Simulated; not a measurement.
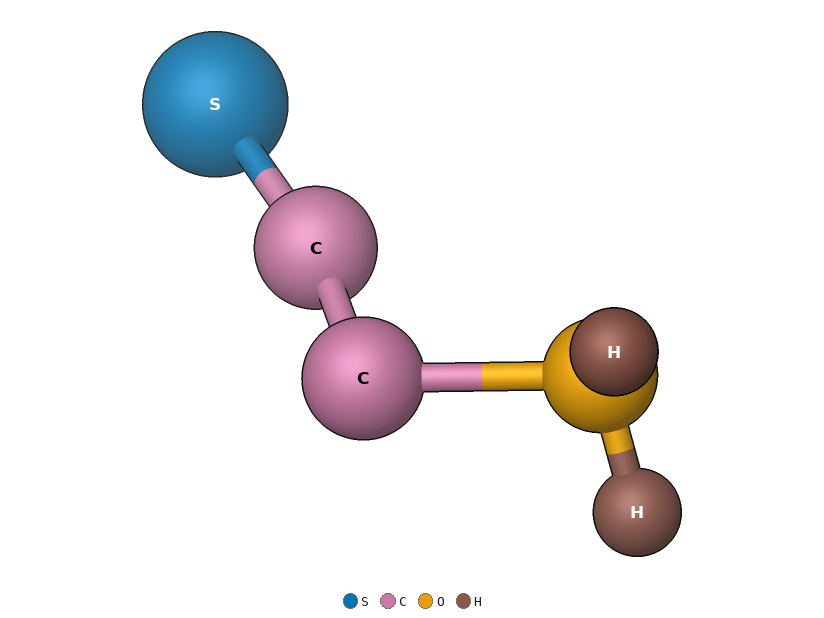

Computed geometry: PBE0-D4/def2-TZVP optimisation. No frequency run is at hand to confirm it as a minimum. Method: RKS PBE0-D4/def2-TZVPP.

Computed properties:

The species is C2H2OS.
- HOMO energy (Kohn–Sham orbital): −5.75 eV
- LUMO energy (Kohn–Sham orbital): −2.37 eV
- HOMO–LUMO gap: 3.38 eV

Cost: the PBE0-D4/def2-TZVPP run behind this (6 atoms in its input) needed 2.3 s on 2 threads of Arm Neoverse V1. The host was shared, and the program was a development build.
